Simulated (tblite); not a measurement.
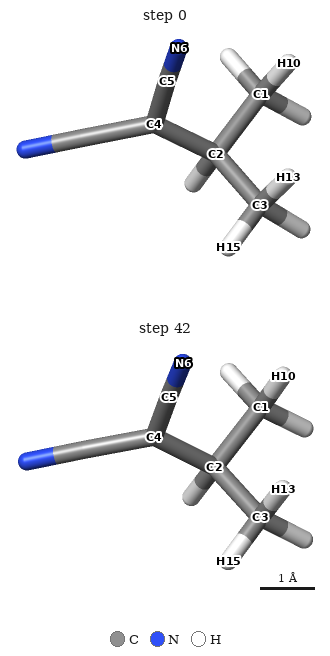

The structure of C6H7N2 (charge −1) before (top) and after (bottom) a relaxation, at one scale.

Style: stick. Shown at a tilt.

All numbers below come from GFN2-xTB geometry optimisation, gas phase (tblite). 

What changed between the two?

The atom that moves furthest after the best rigid fit is an H atom (0.11 Å). By element the largest moves are H 0.11 Å, N 0.10 Å, C 0.08 Å. Near-neighbour distances that change, for instance: C–C 1.419 → 1.370 Å, C–C 1.510 → 1.534 Å, C–H 1.107 → 1.089 Å, C–N 1.162 → 1.166 Å. Among the angles between lasting bonds that change: C–C–H 106.1° → 108.5°, H–C–H 106.7° → 108.7°. After 42 geometry steps the energy has fallen by 0.169 eV.
